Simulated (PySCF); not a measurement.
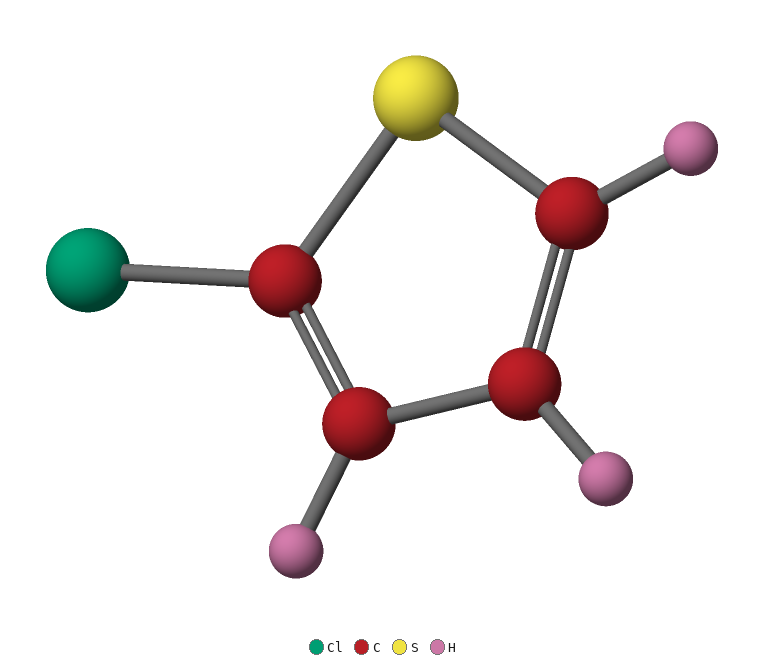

Rendered structure (ball-and-stick style). Double and triple bonds are drawn as two and three sticks.

The geometry was computed by an optimisation with PBE0-D3(BJ)/def2-SVP. No frequency run is at hand to confirm it as a minimum.

**Give the formula.**

C₄H₃ClS, 9 atoms: 4 carbon, 3 hydrogen, 1 chlorine and 1 sulfur.

**Describe its rings.**

Independent rings (smallest set): 1 of 5 members, 1 of them aromatic.

**Count the bonded pairs by element.**

3 C–C, 3 C–H, 2 C–S, 1 C–Cl.

**How many sets of symmetry-equivalent atoms are there?**

9: 1 Cl, 1 C, 1 C, 1 C, 1 C, 1 S, 1 H, 1 H, 1 H.

**Name some functional groups or characteristic bonds that it holds.**

Among them: C–Cl bond.

The parts below concern this one geometry. Atoms keep their numbers from picture to picture.

**Geometry**

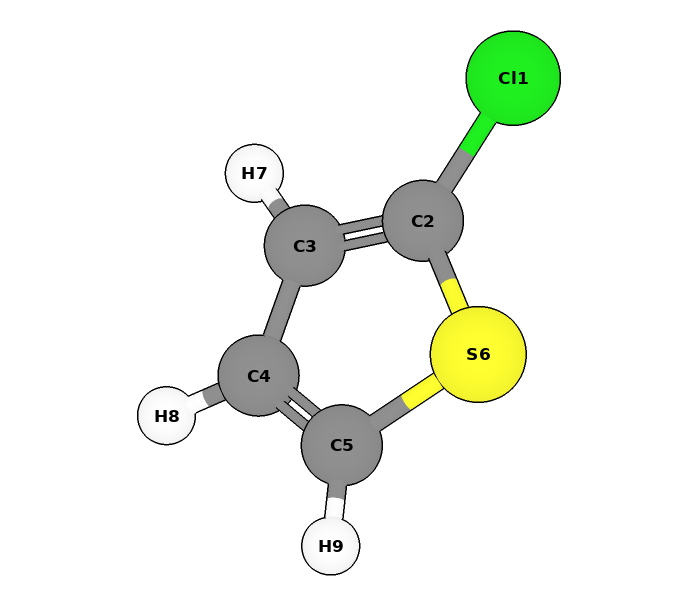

No frequency run is at hand to confirm it as a minimum.

Which atoms are bonded, and how long are the bonds?

| bond | length (Å) | order |
| --- | --- | --- |
| Cl1–C2 | 1.711 | single |
| C2–C3 | 1.370 | aromatic |
| C2–S6 | 1.728 | aromatic |
| C3–C4 | 1.424 | aromatic |
| C3–H7 | 1.090 | single |
| C4–C5 | 1.369 | aromatic |
| C4–H8 | 1.091 | single |
| C5–S6 | 1.720 | aromatic |
| C5–H9 | 1.089 | single |

**Polarisability**

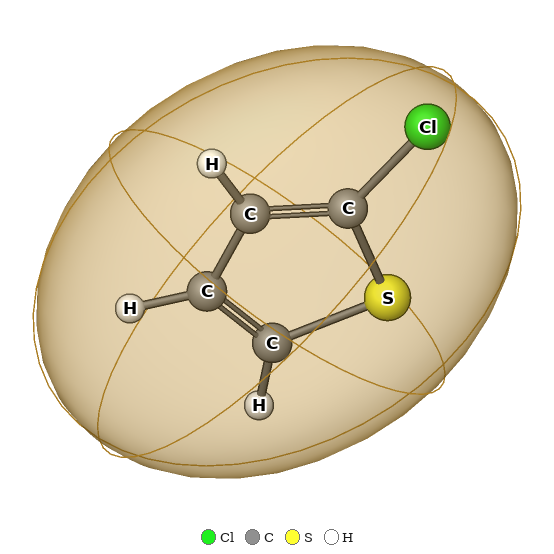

The ellipsoid shows the static dipole polarisability: its half-axes are proportional to the principal values. No frequency run is at hand to confirm it as a minimum. Computed with CAM-B3LYP/def2-SVPD (PySCF 2.14.0).

**Give the principal values, the mean and the anisotropy.**

Principal values 49.7, 81.7, 97.4 bohr³; mean 76.3 bohr³ (11.30 Å³); anisotropy 42.1 bohr³, so the longest axis is 1.96 times the shortest.

**NMR shielding**

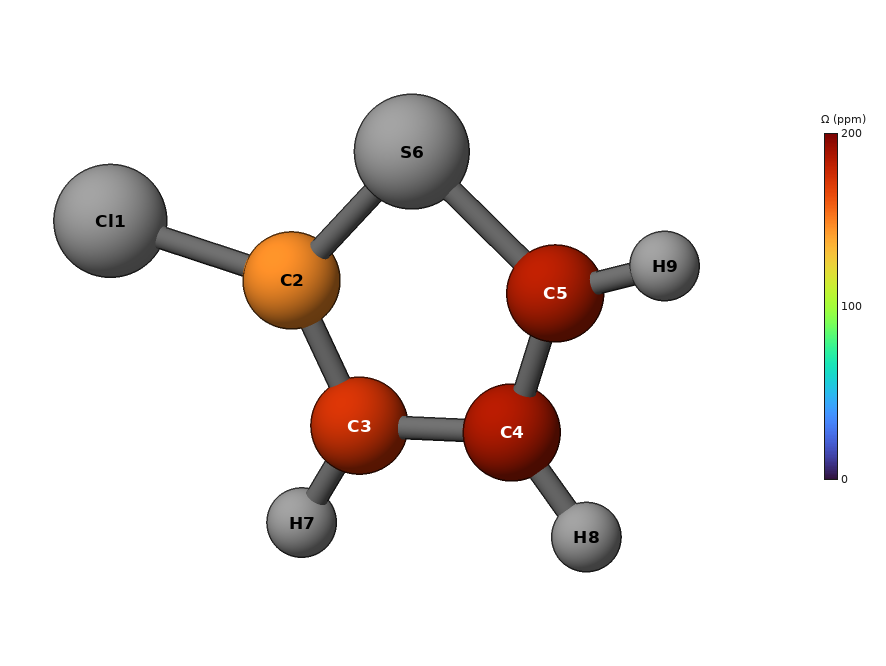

The C atoms are coloured by the span of their shielding tensor. No frequency run is at hand to confirm it as a minimum. Properties computed with GIAO ωB97X-D/pcSseg-1 NMR shielding, non-relativistic, IEF-PCM chloroform (PySCF 2.14.0). Principal shieldings σ11 ≤ σ22 ≤ σ33, span Ω = σ33 − σ11, skew κ = 3(σiso − σ22)/Ω.

Give the shielding tensors of the C atoms.

| atom | σ11 | σ22 | σ33 | σiso | Ω | κ |
| --- | --- | --- | --- | --- | --- | --- |
| C2 | −49.1 | 68.9 | 96.8 | 38.9 | 146.0 | −0.62 |
| C3 | −32.2 | 43.6 | 140.6 | 50.6 | 172.8 | 0.12 |
| C4 | −33.6 | 37.3 | 151.0 | 51.6 | 184.7 | 0.23 |
| C5 | −42.5 | 49.5 | 139.8 | 48.9 | 182.3 | −0.01 |

Shieldings and span in ppm.

**Quadrupole coupling**

No frequency run is at hand to confirm it as a minimum. Electric field gradients from the ground-state density, PBE0/pcSseg-1 in acetone (IEF-PCM) (PySCF 2.14.0), non-relativistic apart from any core potentials.

Give the largest field-gradient component, the quadrupole coupling constant and the asymmetry for 35Cl at Cl1 (Q = −81.7 mb), 33S at S6 (Q = −67.81 mb), 2H at H7 (Q = 2.86 mb), 2H at H8 (Q = 2.86 mb).

| atom | V_zz (a.u.) | e²qQ/h (MHz) | η |
| --- | --- | --- | --- |
| Cl1 | 4.088 | −78.5 | 0.04 |
| S6 | 1.930 | −30.8 | 0.61 |
| H7 | 0.307 | 0.206 | 0.07 |
| H8 | 0.306 | 0.206 | 0.07 |

Wall time of the runs with 9 atoms in the input: PBE0/pcSseg-1 NMR shielding, 28 s; wB97X-D/pcSseg-1 NMR shielding, 30 s; TDDFT CAM-B3LYP/def2-SVPD, 42 s; PBE0-D3(BJ)/def2-SVP geometry optimisation, 49 s. They ran on one thread (processor not recorded). The times give a sense of scale, and aren't a controlled comparison.
